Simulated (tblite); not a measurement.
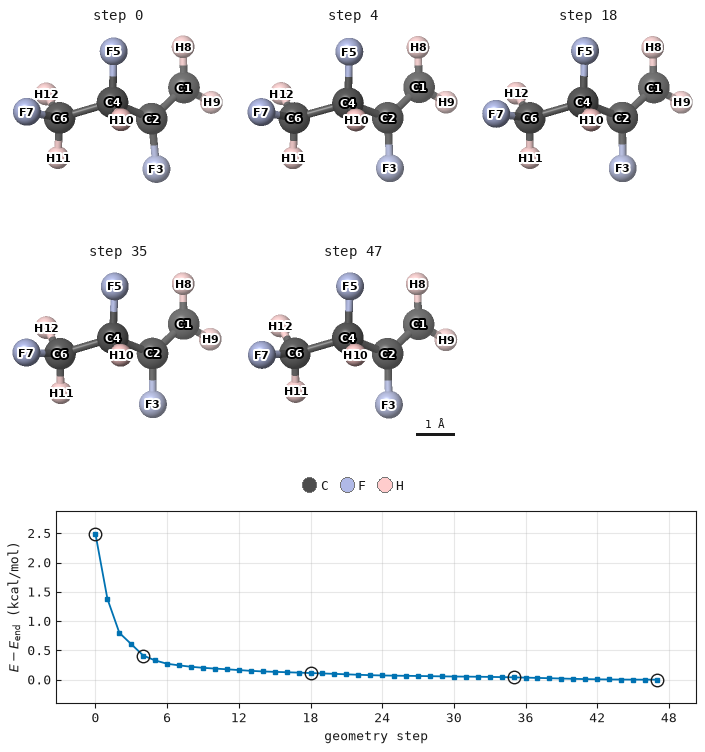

Frames of a relaxation of C4H5F3, marked on the history of the run. Style: ball-and-stick. Shown at a tilt.

Level of theory: GFN2-xTB geometry optimisation, gas phase (tblite). 

**Describe the path.**

The atom that moves furthest after the best rigid fit is F7 (0.19 Å). By element the largest moves are F 0.19 Å, H 0.17 Å, C 0.04 Å. Some distances before and after: C1–C2 1.345 → 1.317 Å, C1–H8 1.092 → 1.073 Å, C4–F5 1.357 → 1.373 Å, C4–H10 1.109 → 1.100 Å. Among the angles between lasting bonds that change: F3–C2–C4 118.4° → 111.4°, C1–C2–F3 116.4° → 121.1°, C1–C2–C4 125.1° → 127.5°. The energy falls by 2.49 kcal/mol in 47 geometry steps. The run took 0.62 s on 1 thread of AMD EPYC (shared host). From step 0 to 4: F3 moves most (0.05 Å), energy −2.07 kcal/mol. From step 4 to 18: F3 moves most (0.07 Å), energy −0.30 kcal/mol. From step 18 to 35: F and H atoms move most (0.07 Å), energy −0.07 kcal/mol. From step 35 to 47: H atoms move most (0.07 Å), energy −0.04 kcal/mol.

| step | E − E(0), kcal/mol |
| --- | --- |
| 0 | 0.00 |
| 1 | -1.11 |
| 2 | -1.69 |
| 3 | -1.88 |
| 4 | -2.07 |
| 5 | -2.16 |
| 6 | -2.21 |
| 7 | -2.24 |
| 8 | -2.27 |
| 9 | -2.28 |
| 10 | -2.30 |
| 12 | -2.32 |
| 14 | -2.35 |
| 16 | -2.36 |
| 18 | -2.37 |
| 20 | -2.39 |
| 22 | -2.40 |
| 24 | -2.41 |
| 26 | -2.42 |
| 28 | -2.43 |
| 29 | -2.43 |
| 31 | -2.43 |
| 33 | -2.44 |
| 35 | -2.45 |
| 37 | -2.46 |
| 39 | -2.47 |
| 41 | -2.48 |
| 43 | -2.48 |
| 45 | -2.49 |
| 47 | -2.49 |
